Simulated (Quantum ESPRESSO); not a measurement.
# Band gap under strain: honeycomb GeS monolayer

Runs of a honeycomb GeS monolayer, by vdW-DF-cx in Quantum ESPRESSO; each point is a run of its own.

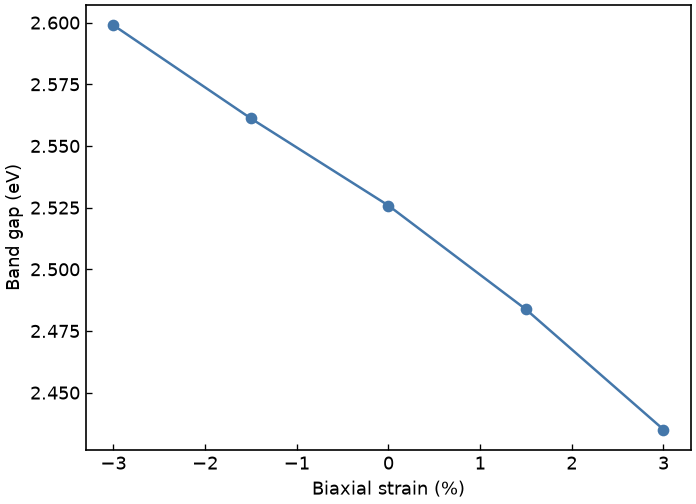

The gap is 2.53 eV in the starting cell, from which the strain counts, 2.60 eV at −3 % and 2.44 eV at +3 %. Among these cells the one at −1.5 % has the lowest energy, so the starting cell isn't quite the equilibrium of this functional. The gaps are taken between the mesh's k-points, so a finer mesh can make them a little smaller.

| Biaxial strain (%) | Band gap (eV) |
| --- | --- |
| −3 | 2.60 |
| −1.5 | 2.56 |
| 0 | 2.53 |
| 1.5 | 2.48 |
| 3 | 2.44 |

Unless a measurement is named, the values are calculated.

Cost of the run (Quantum ESPRESSO, whole script of 5 runs, vdW-DF-cx, GeS, k-mesh 12×12×1, cutoff 40 Ry): 5 min of wall time on 2 MPI ranks of Arm Neoverse V2, shared host.

[This study's Quantum ESPRESSO runs used version 7.5.]
